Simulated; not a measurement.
## Electronic structure of H4HfO3S in real space

```yaml
atoms:
  - { symbol: O, position_ang: [-1.1624, 0.2025, 1.4516] }
  - { symbol: Hf, position_ang: [-0.0242, -0.1256, -0.0601] }
  - { symbol: O, position_ang: [1.8068, 0.0080, 0.5079] }
  - { symbol: O, position_ang: [-0.3732, -1.8071, -0.9102] }
  - { symbol: S, position_ang: [-0.4843, 1.5681, -1.8090] }
  - { symbol: H, position_ang: [-1.4334, 0.3587, 2.3499] }
  - { symbol: H, position_ang: [2.7490, -0.1224, 0.4937] }
  - { symbol: H, position_ang: [-0.7382, -2.6688, -1.0832] }
  - { symbol: H, position_ang: [-0.3402, 2.5866, -0.9407] }
```

Geometry: PBE0-D4/def2-TZVP; core potentials replace the inner electrons of Hf.

Theory: RKS PBE0-D4/def2-TZVPP.

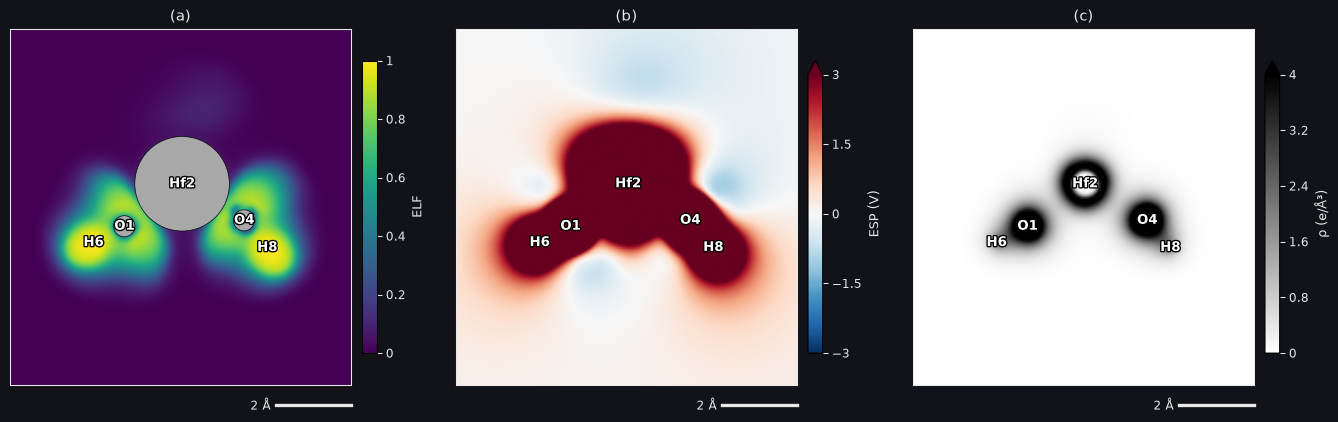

Figure 1. (a) ELF; (b) electrostatic potential; (c) electron density on the plane of atoms Hf2, O4 and H8. Grey discs cover the atomic cores in the ELF map.

What does the map show?

The section cuts through O, Hf and H sites.
Hf–O (1.92 Å): the density is about 0.9 e/Å³ at the midpoint; the ELF peaks at about 0.80 in the valence shell of O, 0.6 Å from its nucleus, and drops to about 0.20 between the two atoms.
O–H (0.95 Å): ρ is about 3.9 e/Å³ halfway; the ELF climbs to about 1 towards the hydrogen, as it does in any bond to H: an ordinary covalent bond to hydrogen.
In this plane, outside the dense part of the molecule, the potential is most negative (−1.0 V) near O4.

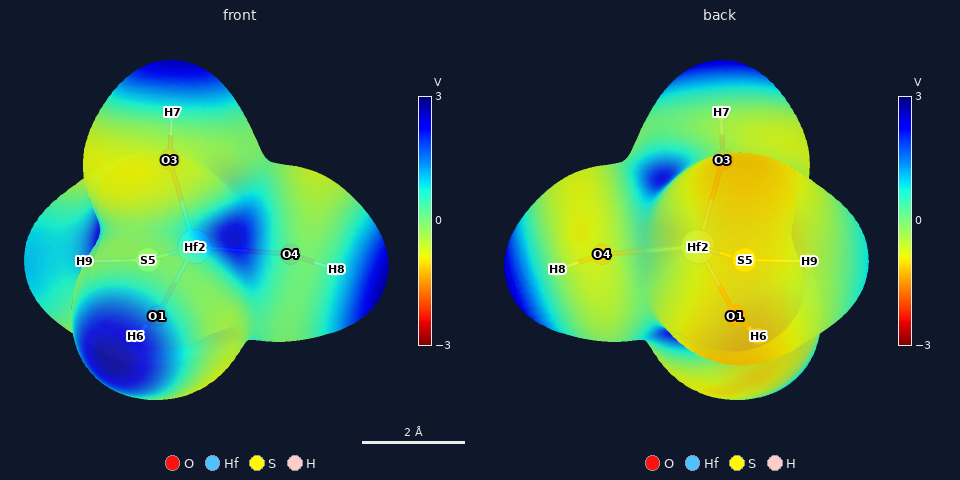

Figure 2. The molecular electrostatic potential painted on the density surface at 0.002 e/bohr³, seen from the front and from behind; red is negative and blue positive.

Describe the electrostatic potential map.

The most negative region (about −1.2 V, or −28 kcal/mol for a unit charge) lies over S5, the most positive (about +2.7 V, or +62 kcal/mol for a unit charge) over H6 and H8.

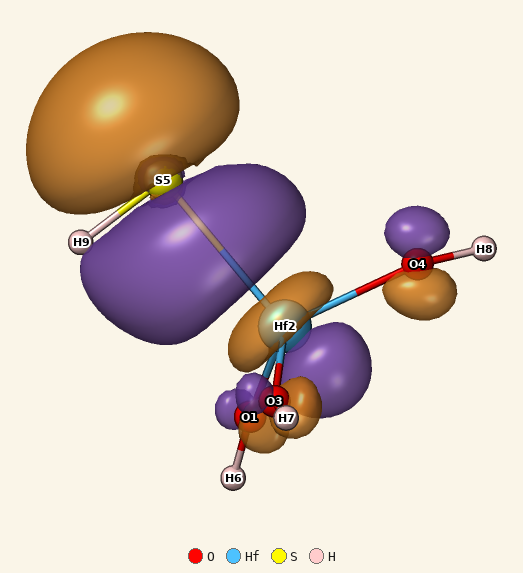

Figure 3. The HOMO−1 at ±0.08 Å⁻³ᐟ² (orange and purple are the two phases), seen from one side.

What is the character of this orbital?

It lies mainly on S5 (about 75 %) and Hf2 (about 20 %). Its energy is −8.02 eV.

A run of the PBE0-D4/def2-TZVPP single point behind this (9 atoms in its input) took 2.5 s on 4 threads of Arm Neoverse V2. The command was `dft run in.yaml --threads 4 --pin off --events-out ev --progress --plain --max-ram 10444MiB`. The host was shared, and the program was a development build.
